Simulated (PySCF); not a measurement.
# Solver options tried on CS

Do solver options change the result for CS, or only the number of cycles?

Method: method and basis as typed in the scripts; program: PySCF 2.14.0.

3 further runs of the same task are left out: 3 that didn't finish.

**1. The starting structure**

CS: 2 atoms, charge 0, spin multiplicity 1.

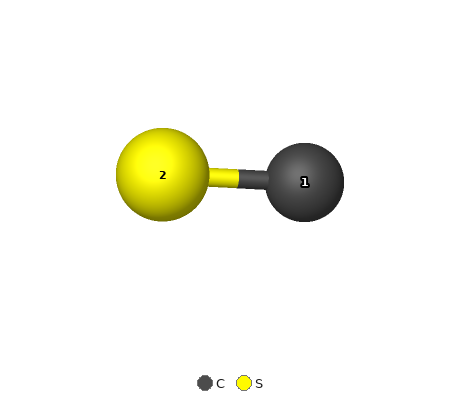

As it starts; carbon dark grey, sulfur yellow; atoms are numbered from 1 in the order of the file.

**2. The base run**

The input, input.py:

```python
from pyscf import gto, scf, cc

mol = gto.M(
    atom='C 0 0 0; S 0 0 1.526',
    basis='6-31g*',
    charge=0,
    spin=0,
    symmetry=True,
    verbose=4,
)
mf = scf.RHF(mol)
mf.kernel()
mycc = cc.CCSD(mf, frozen=6)
mycc.kernel()
mycc.ccsd_t()
mf.dip_moment()
print('orbital energies (hartree):', mf.mo_energy[..., max(0, mol.nelec[1]-3):mol.nelec[0]+3].round(4))
```

Started as:

```console
OMP_NUM_THREADS=1 python input.py
```

The log of this run is left out.

In short: E(SCF) = -435.302725 Eh, 9 cycles, E(CCSD) − E(SCF) = -0.25234 Eh, (T) = -0.01406 Eh, μ = 1.31 D (of the SCF density).

The bond length is a typed value, not an optimised one.

**3. Initial guess chk**

Run 1 changes initial guess: minao → chk.

Edit input.py of step 2 so:

```diff
@@ -11,2 +11,3 @@
 mf = scf.RHF(mol)
+mf.init_guess = 'chk'
 mf.kernel()
```

Started as:

```console
OMP_NUM_THREADS=1 python input.py
```

Log:

```text
PySCF version 2.14.0

[INPUT] verbose = 4
[INPUT] num. atoms = 2
[INPUT] num. electrons = 22
[INPUT] charge = 0
[INPUT] spin (= nelec alpha-beta = 2S) = 0
[INPUT] symmetry True subgroup None
[INPUT] Mole.unit = angstrom
[INPUT] Symbol           X                Y                Z      unit          X                Y                Z       unit  Magmom
[INPUT]  1 C      0.000000000000   0.000000000000   0.000000000000 AA    0.000000000000   0.000000000000   0.000000000000 Bohr   0.0
[INPUT]  2 S      0.000000000000   0.000000000000   1.526000000000 AA    0.000000000000   0.000000000000   2.883722066086 Bohr   0.0

nuclear repulsion = 33.2903094680996
point group symmetry = Coov
symmetry origin: [0.         0.         2.09725241]
symmetry axis x: [1. 0. 0.]
symmetry axis y: [0. 1. 0.]
symmetry axis z: [0. 0. 1.]
num. orbitals of irrep A1 = 14
num. orbitals of irrep E1x = 7
num. orbitals of irrep E1y = 7
num. orbitals of irrep E2x = 2
num. orbitals of irrep E2y = 2
number of shells = 14
number of NR pGTOs = 78
number of NR cGTOs = 32
basis = 6-31g*
ecp = {}

******** <class 'pyscf.scf.hf_symm.SymAdaptedRHF'> ********
method = SymAdaptedRHF
initial guess = chk
damping factor = 0
level_shift factor = 0
DIIS = <class 'pyscf.scf.diis.CDIIS'>
diis_start_cycle = 1
diis_space = 8
diis_damp = 0
SCF conv_tol = 1e-09
SCF conv_tol_grad = None
SCF max_cycles = 50
direct_scf = True
direct_scf_tol = 1e-13
Freeze 0 electrons in irreps []
    22 free electrons in irreps A1 E1x E1y E2x E2y
Set gradient conv threshold to 3.16228e-05

Initial guess from minao.
init E= -435.362956443603
HOMO (A1) = -0.276587923385125  LUMO (E1y) = -0.00381008920055459  gap/eV = 7.42266
cycle= 1 E= -435.272150219506  delta_E= 0.0908  |g|= 0.292  |ddm|= 1.67
HOMO (E1y) = -0.478256292475955  LUMO (E1y) = 0.0335249737326011  gap/eV = 13.92628
cycle= 2 E= -435.285864947448  delta_E= -0.0137  |g|= 0.232  |ddm|= 0.539
HOMO (A1) = -0.460140889598121  LUMO (E1y) = 0.0700351315589818  gap/eV = 14.42682
cycle= 3 E= -435.301910270813  delta_E= -0.016  |g|= 0.036  |ddm|= 0.226
HOMO (E1y) = -0.459255720328331  LUMO (E1y) = 0.0763268503238357  gap/eV = 14.57394
cycle= 4 E= -435.302625242824  delta_E= -0.000715  |g|= 0.0102  |ddm|= 0.0866
HOMO (E1y) = -0.462402810205914  LUMO (E1y) = 0.0743407005807337  gap/eV = 14.60553
cycle= 5 E= -435.302712676425  delta_E= -8.74e-05  |g|= 0.00381  |ddm|= 0.0316
HOMO (E1y) = -0.462151566776355  LUMO (E1y) = 0.0741507515056257  gap/eV = 14.59353
cycle= 6 E= -435.302723934646  delta_E= -1.13e-05  |g|= 0.000901  |ddm|= 0.0132
HOMO (E1y) = -0.462078433989511  LUMO (E1y) = 0.07420698064711  gap/eV = 14.59307
cycle= 7 E= -435.302724535939  delta_E= -6.01e-07  |g|= 8.59e-05  |ddm|= 0.00337
HOMO (E1y) = -0.462079049407558  LUMO (E1y) = 0.074184814689314  gap/eV = 14.59248
cycle= 8 E= -435.302724539683  delta_E= -3.74e-09  |g|= 6.59e-06  |ddm|= 0.000259
HOMO (E1y) = -0.46207981023073  LUMO (E1y) = 0.0741869995175195  gap/eV = 14.59256
cycle= 9 E= -435.302724539707  delta_E= -2.39e-11  |g|= 1.4e-06  |ddm|= 1.7e-05
HOMO (E1y) = -0.462079732746026  LUMO (E1y) = 0.0741867511233836  gap/eV = 14.59255
Extra cycle  E= -435.302724539707  delta_E= -2.27e-13  |g|= 7.15e-07  |ddm|= 2.9e-06
converged SCF energy = -435.302724539707

******** <class 'pyscf.cc.ccsd.CCSD'> ********
CC2 = 0
CCSD nocc = 5, nmo = 26
frozen orbitals 6
max_cycle = 50
direct = 0
conv_tol = 1e-07
conv_tol_normt = 1e-05
diis_space = 6
diis_start_cycle = 0
diis_start_energy_diff = 1e+09
Init t2, MP2 energy = -435.537663944855  E_corr(MP2) -0.234939405147495
Init E_corr(CCSD) = -0.234939405147737
cycle = 1  E_corr(CCSD) = -0.23785401062495  dE = -0.00291460548  norm(t1,t2) = 0.0777446
cycle = 2  E_corr(CCSD) = -0.250646558251993  dE = -0.0127925476  norm(t1,t2) = 0.0291377
cycle = 3  E_corr(CCSD) = -0.250076368975324  dE = 0.000570189277  norm(t1,t2) = 0.0167184
cycle = 4  E_corr(CCSD) = -0.252431178771659  dE = -0.0023548098  norm(t1,t2) = 0.00712218
cycle = 5  E_corr(CCSD) = -0.252414452011273  dE = 1.67267604e-05  norm(t1,t2) = 0.00126405
cycle = 6  E_corr(CCSD) = -0.25233106078887  dE = 8.33912224e-05  norm(t1,t2) = 0.000359363
cycle = 7  E_corr(CCSD) = -0.252345494074128  dE = -1.44332853e-05  norm(t1,t2) = 9.72962e-05
cycle = 8  E_corr(CCSD) = -0.252344479310264  dE = 1.01476386e-06  norm(t1,t2) = 2.28342e-05
cycle = 9  E_corr(CCSD) = -0.252343312508161  dE = 1.1668021e-06  norm(t1,t2) = 8.60437e-06
cycle = 10  E_corr(CCSD) = -0.252343419849538  dE = -1.07341377e-07  norm(t1,t2) = 2.4257e-06
cycle = 11  E_corr(CCSD) = -0.252343451178733  dE = -3.13291955e-08  norm(t1,t2) = 6.73032e-07
CCSD converged
E(CCSD) = -435.5550679908857  E_corr = -0.2523434511787335
CCSD(T) correction = -0.0140613604963051
Dipole moment(X, Y, Z, Debye):  0.00000,  0.00000,  1.30970
orbital energies (hartree): [-0.4676 -0.4621 -0.4621  0.0742  0.0742  0.2278]
```

Run time: 1.1 s. Hardware: 1 thread of Arm Neoverse V1, shared host.

This run: E(SCF) = -435.302725 Eh (no change), 9 cycles, E(CCSD) − E(SCF) = -0.25234 Eh, (T) = -0.01406 Eh, μ = 1.31 D (of the SCF density).

**4. Smearing width 0.01 hartree**

Run 2 changes smearing width: none → 0.01 hartree; step after the SCF: ccsd(t) → none.

Edit input.py of step 2 so:

```diff
@@ -1,2 +1,2 @@
-from pyscf import gto, scf, cc
+from pyscf import gto, scf
 
@@ -11,6 +11,4 @@
 mf = scf.RHF(mol)
+mf = scf.addons.smearing_(mf, sigma=0.01, method='fermi')
 mf.kernel()
-mycc = cc.CCSD(mf, frozen=6)
-mycc.kernel()
-mycc.ccsd_t()
 mf.dip_moment()
```

Started as:

```console
OMP_NUM_THREADS=1 python input.py
```

Log:

```text
[... 30 set-up lines left out, the same as in an earlier log ...]
******** <class 'pyscf.scf.smearing.SmearingSymAdaptedRHF'> ********
method = SmearingSymAdaptedRHF
initial guess = minao
[... 15 set-up lines left out, the same as in an earlier log ...]
init E= -435.362956443603
    sigma = 0.01  Optimized mu = -0.143664575903  entropy = 9.88098424436e-05
    Total E(T) = -435.272148419356  Free energy = -435.272149407455  E0 = -435.272148913406
cycle= 1 E= -435.272148419356  delta_E= 0.0908  |g|= 0.19  |ddm|= 1.67
    sigma = 0.01  Optimized mu = -0.222191649108  entropy = 1.67075889785e-09
    Total E(T) = -435.285864867226  Free energy = -435.285864867242  E0 = -435.285864867234
cycle= 2 E= -435.285864867226  delta_E= -0.0137  |g|= 0.264  |ddm|= 0.539
    sigma = 0.01  Optimized mu = -0.19521508733  entropy = 6.69524977156e-10
    Total E(T) = -435.301910269646  Free energy = -435.301910269652  E0 = -435.301910269649
cycle= 3 E= -435.301910269646  delta_E= -0.016  |g|= 0.0282  |ddm|= 0.226
    sigma = 0.01  Optimized mu = -0.189990394785  entropy = 6.04762535649e-10
    Total E(T) = -435.302625242526  Free energy = -435.302625242532  E0 = -435.302625242529
cycle= 4 E= -435.302625242526  delta_E= -0.000715  |g|= 0.00757  |ddm|= 0.0866
    sigma = 0.01  Optimized mu = -0.192642633653  entropy = 5.66970399625e-10
    Total E(T) = -435.302712676381  Free energy = -435.302712676386  E0 = -435.302712676384
cycle= 5 E= -435.302712676381  delta_E= -8.74e-05  |g|= 0.00268  |ddm|= 0.0316
    sigma = 0.01  Optimized mu = -0.19271546368  entropy = 5.73383093784e-10
    Total E(T) = -435.302723934637  Free energy = -435.302723934642  E0 = -435.30272393464
cycle= 6 E= -435.302723934637  delta_E= -1.13e-05  |g|= 0.000618  |ddm|= 0.0132
    sigma = 0.01  Optimized mu = -0.192670449016  entropy = 5.72794601758e-10
    Total E(T) = -435.302724535933  Free energy = -435.302724535939  E0 = -435.302724535936
cycle= 7 E= -435.302724535933  delta_E= -6.01e-07  |g|= 6.73e-05  |ddm|= 0.00337
    sigma = 0.01  Optimized mu = -0.192683596386  entropy = 5.73305307439e-10
    Total E(T) = -435.302724539678  Free energy = -435.302724539683  E0 = -435.30272453968
cycle= 8 E= -435.302724539678  delta_E= -3.74e-09  |g|= 5.33e-06  |ddm|= 0.000259
    sigma = 0.01  Optimized mu = -0.192680677049  entropy = 5.73241596912e-10
    Total E(T) = -435.302724539701  Free energy = -435.302724539707  E0 = -435.302724539704
cycle= 9 E= -435.302724539701  delta_E= -2.38e-11  |g|= 1.41e-06  |ddm|= 1.7e-05
    sigma = 0.01  Optimized mu = -0.192681150335  entropy = 5.73235212578e-10
    Total E(T) = -435.302724539701  Free energy = -435.302724539707  E0 = -435.302724539704
Extra cycle  E= -435.302724539701  delta_E= -5.68e-14  |g|= 8.01e-07  |ddm|= 2.9e-06
converged SCF energy = -435.302724539701
Dipole moment(X, Y, Z, Debye):  0.00000,  0.00000,  1.30970
orbital energies (hartree): [-0.4676 -0.4621 -0.4621  0.0742  0.0742  0.2278]
```

Run time: 0.86 s. Hardware: 1 thread of Arm Neoverse V1, shared host.

Outcome: E(SCF) = -435.302725 Eh (no change), 9 cycles, μ = 1.31 D.

The energy is that at the smeared occupations, without the entropy term.

**5. Level shift 0.1 hartree**

Run 3 changes level shift: none → 0.1 hartree.

Edit input.py of step 2 so:

```diff
@@ -11,2 +11,3 @@
 mf = scf.RHF(mol)
+mf.level_shift = 0.1
 mf.kernel()
```

Started as:

```console
OMP_NUM_THREADS=1 python input.py
```

Log:

```text
[... 34 set-up lines left out, the same as in an earlier log ...]
level_shift factor = 0.1
[... 13 set-up lines left out, the same as in an earlier log ...]
init E= -435.362956443603
HOMO (A1) = -0.224129159189161  LUMO (E1y) = 0.0684400851729032  gap/eV = 7.96121
cycle= 1 E= -435.261157522809  delta_E= 0.102  |g|= 0.343  |ddm|= 1.64
HOMO (E1y) = -0.479109347190854  LUMO (E1y) = 0.125152095810234  gap/eV = 16.44279
cycle= 2 E= -435.28825128727  delta_E= -0.0271  |g|= 0.218  |ddm|= 0.564
HOMO (A1) = -0.462487049959357  LUMO (E1y) = 0.169362457071269  gap/eV = 17.19350
cycle= 3 E= -435.30188629734  delta_E= -0.0136  |g|= 0.0325  |ddm|= 0.187
HOMO (E1y) = -0.459721491262541  LUMO (E1y) = 0.176337032133505  gap/eV = 17.30803
cycle= 4 E= -435.30257086896  delta_E= -0.000685  |g|= 0.0119  |ddm|= 0.0749
HOMO (E1y) = -0.46238446149506  LUMO (E1y) = 0.174475243789558  gap/eV = 17.32984
cycle= 5 E= -435.302697801091  delta_E= -0.000127  |g|= 0.00518  |ddm|= 0.0374
HOMO (E1y) = -0.462153453668875  LUMO (E1y) = 0.174130449950816  gap/eV = 17.31417
cycle= 6 E= -435.302722414314  delta_E= -2.46e-05  |g|= 0.00133  |ddm|= 0.0196
HOMO (E1y) = -0.462094472459805  LUMO (E1y) = 0.174213304814935  gap/eV = 17.31482
cycle= 7 E= -435.302724477132  delta_E= -2.06e-06  |g|= 0.00022  |ddm|= 0.00652
HOMO (E1y) = -0.462075499710813  LUMO (E1y) = 0.174187794447675  gap/eV = 17.31361
cycle= 8 E= -435.302724537692  delta_E= -6.06e-08  |g|= 4.76e-05  |ddm|= 0.00132
HOMO (E1y) = -0.462080601561661  LUMO (E1y) = 0.174187126691208  gap/eV = 17.31373
cycle= 9 E= -435.302724539646  delta_E= -1.95e-09  |g|= 8.21e-06  |ddm|= 0.000248
HOMO (E1y) = -0.462079730881128  LUMO (E1y) = 0.174186966417754  gap/eV = 17.31370
cycle= 10 E= -435.302724539706  delta_E= -6.01e-11  |g|= 1.38e-06  |ddm|= 4.39e-05
HOMO (E1y) = -0.462079772900524  LUMO (E1y) = 0.0741869711992034  gap/eV = 14.59256
Extra cycle  E= -435.302724539707  delta_E= -1.02e-12  |g|= 1.06e-06  |ddm|= 4.26e-06
converged SCF energy = -435.302724539707

******** <class 'pyscf.cc.ccsd.CCSD'> ********
CC2 = 0
CCSD nocc = 5, nmo = 26
frozen orbitals 6
max_cycle = 50
direct = 0
conv_tol = 1e-07
conv_tol_normt = 1e-05
diis_space = 6
diis_start_cycle = 0
diis_start_energy_diff = 1e+09
Init t2, MP2 energy = -435.537663895582  E_corr(MP2) -0.234939355875224
Init E_corr(CCSD) = -0.234939355875634
cycle = 1  E_corr(CCSD) = -0.237854058204019  dE = -0.00291470233  norm(t1,t2) = 0.0777443
cycle = 2  E_corr(CCSD) = -0.25064655119648  dE = -0.012792493  norm(t1,t2) = 0.0291376
cycle = 3  E_corr(CCSD) = -0.250076382921425  dE = 0.000570168275  norm(t1,t2) = 0.0167183
cycle = 4  E_corr(CCSD) = -0.252431190272716  dE = -0.00235480735  norm(t1,t2) = 0.00712216
cycle = 5  E_corr(CCSD) = -0.252414464743264  dE = 1.67255295e-05  norm(t1,t2) = 0.00126405
cycle = 6  E_corr(CCSD) = -0.252331072901456  dE = 8.33918418e-05  norm(t1,t2) = 0.000359363
cycle = 7  E_corr(CCSD) = -0.252345506163925  dE = -1.44332625e-05  norm(t1,t2) = 9.72962e-05
cycle = 8  E_corr(CCSD) = -0.252344491405268  dE = 1.01475866e-06  norm(t1,t2) = 2.28343e-05
cycle = 9  E_corr(CCSD) = -0.252343324597116  dE = 1.16680815e-06  norm(t1,t2) = 8.60438e-06
cycle = 10  E_corr(CCSD) = -0.252343431939553  dE = -1.07342438e-07  norm(t1,t2) = 2.4257e-06
cycle = 11  E_corr(CCSD) = -0.2523434632683  dE = -3.13287465e-08  norm(t1,t2) = 6.73032e-07
CCSD converged
E(CCSD) = -435.5550680029752  E_corr = -0.2523434632682999
CCSD(T) correction = -0.0140613544321323
Dipole moment(X, Y, Z, Debye):  0.00000,  0.00000,  1.30969
orbital energies (hartree): [-0.4676 -0.4621 -0.4621  0.0742  0.0742  0.2278]
```

It took 1 s on 1 thread of Arm Neoverse V1, shared host.

Result: E(SCF) = -435.302725 Eh (no change), 10 cycles, E(CCSD) − E(SCF) = -0.25234 Eh, (T) = -0.01406 Eh, μ = 1.31 D (of the SCF density).

**6. Second-order solver on**

Run 4 changes second-order solver: off → on.

Edit input.py of step 2 so:

```diff
@@ -11,2 +11,3 @@
 mf = scf.RHF(mol)
+mf = mf.newton()
 mf.kernel()
```

Started as:

```console
OMP_NUM_THREADS=1 python input.py
```

Log:

```text
[... 32 set-up lines left out, the same as in an earlier log ...]
******** <class 'pyscf.soscf.newton_ah.SecondOrderSymAdaptedRHF'> ********
method = SecondOrderSymAdaptedRHF
[... 12 set-up lines left out, the same as in an earlier log ...]
******** <class 'pyscf.scf.hf_symm.SymAdaptedRHF'> Newton solver flags ********
SCF tol = 1e-09
conv_tol_grad = None
max. SCF cycles = 50
[... 2 set-up lines left out, the same as in an earlier log ...]
max_cycle_inner = 12
max_stepsize = 0.05
ah_start_tol = 1e+09
ah_level_shift = 0
ah_conv_tol = 1e-12
ah_lindep = 1e-14
ah_start_cycle = 1
ah_max_cycle = 40
ah_grad_trust_region = 2.5
kf_interval = 4
kf_trust_region = 5
canonicalization = True
Set conv_tol_grad to 3.16228e-05
[... 1 set-up line left out, the same as in an earlier log ...]
HOMO (A1) = -0.276587923385125  LUMO (E1y) = -0.00381008920055459  gap/eV = 7.42266
Initial guess E= -435.272150219506  |g|= 0.291909
macro= 0  E= -435.302721951103  delta_E= -0.0305717  |g|= 0.0153212  3 KF 9 JK
macro= 1  E= -435.302724539705  delta_E= -2.5886e-06  |g|= 7.71511e-05  2 KF 7 JK
macro= 2  E= -435.302724539705  delta_E= 0  |g|= 2.45202e-06  1 KF 2 JK
Canonicalize SCF orbitals
macro X = 3  E=-435.302724539705  |g|= 2.45202e-06  total 7 KF 22 JK
converged SCF energy = -435.302724539705

******** <class 'pyscf.cc.ccsd.CCSD'> ********
CC2 = 0
CCSD nocc = 5, nmo = 26
frozen orbitals 6
max_cycle = 50
direct = 0
conv_tol = 1e-07
conv_tol_normt = 1e-05
diis_space = 6
diis_start_cycle = 0
diis_start_energy_diff = 1e+09
Init t2, MP2 energy = -435.537663842078  E_corr(MP2) -0.234939302373052
Init E_corr(CCSD) = -0.23493930237521
cycle = 1  E_corr(CCSD) = -0.237853999811666  dE = -0.00291469744  norm(t1,t2) = 0.0777446
cycle = 2  E_corr(CCSD) = -0.250646534997063  dE = -0.0127925352  norm(t1,t2) = 0.0291377
cycle = 3  E_corr(CCSD) = -0.250076361542387  dE = 0.000570173455  norm(t1,t2) = 0.0167185
cycle = 4  E_corr(CCSD) = -0.25243118946015  dE = -0.00235482792  norm(t1,t2) = 0.00712222
cycle = 5  E_corr(CCSD) = -0.252414461772386  dE = 1.67276878e-05  norm(t1,t2) = 0.00126406
cycle = 6  E_corr(CCSD) = -0.252331070844305  dE = 8.33909281e-05  norm(t1,t2) = 0.000359363
cycle = 7  E_corr(CCSD) = -0.25234550429622  dE = -1.44334519e-05  norm(t1,t2) = 9.72963e-05
cycle = 8  E_corr(CCSD) = -0.252344489525764  dE = 1.01477046e-06  norm(t1,t2) = 2.28343e-05
cycle = 9  E_corr(CCSD) = -0.252343322727264  dE = 1.1667985e-06  norm(t1,t2) = 8.6044e-06
cycle = 10  E_corr(CCSD) = -0.252343430070765  dE = -1.07343502e-07  norm(t1,t2) = 2.4257e-06
cycle = 11  E_corr(CCSD) = -0.252343461400229  dE = -3.13294635e-08  norm(t1,t2) = 6.7303e-07
CCSD converged
E(CCSD) = -435.5550680011049  E_corr = -0.2523434614002288
CCSD(T) correction = -0.0140613551001052
Dipole moment(X, Y, Z, Debye):  0.00000,  0.00000,  1.30970
orbital energies (hartree): [-0.4676 -0.4621 -0.4621  0.0742  0.0742  0.2278]
```

Wall time 1.2 s (1 thread of Arm Neoverse V1, shared host).

Result: E(SCF) = -435.302725 Eh (no change), 3 macro-iterations, E(CCSD) − E(SCF) = -0.25234 Eh, (T) = -0.01406 Eh, μ = 1.31 D (of the SCF density).

**7. Comparison**

```
                        run  E(SCF) (hartree)  from base (eV)   cycles  gap (eV)  SCF dipole (D)                               after the SCF
                       base       -435.302725               0        9     14.59            1.31  CCSD(T) correlation -7.249 eV, core frozen
          initial guess chk       -435.302725          0.0000        9     14.59            1.31  CCSD(T) correlation -7.249 eV, core frozen
smearing width 0.01 hartree       -435.302725          0.0000        9       n/a            1.31                                         n/a
    level shift 0.1 hartree       -435.302725          0.0000       10     14.59            1.31  CCSD(T) correlation -7.249 eV, core frozen
     second-order solver on       -435.302725          0.0000  3 macro     14.59            1.31  CCSD(T) correlation -7.249 eV, core frozen
```

Wall time on 1 thread of Arm Neoverse V1, shared host, start-up included: base 1.1 s; initial guess chk 1.1 s; smearing width 0.01 hartree 0.86 s; level shift 0.1 hartree 1 s; second-order solver on 1.2 s.

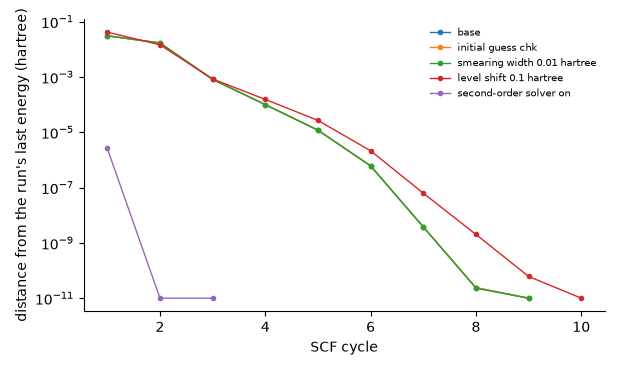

How each run approaches its own final energy.

What this shows: The SCF energy stays the same, to the digits that matter, with initial guess chk or smearing width 0.01 hartree or level shift 0.1 hartree or second-order solver on. PySCF falls back to minao for a guess that it doesn't know or can't read, so that run repeats the base. With initial guess chk, smearing width 0.01 hartree, level shift 0.1 hartree the path hardly changes: 9 to 10 cycles against 9.
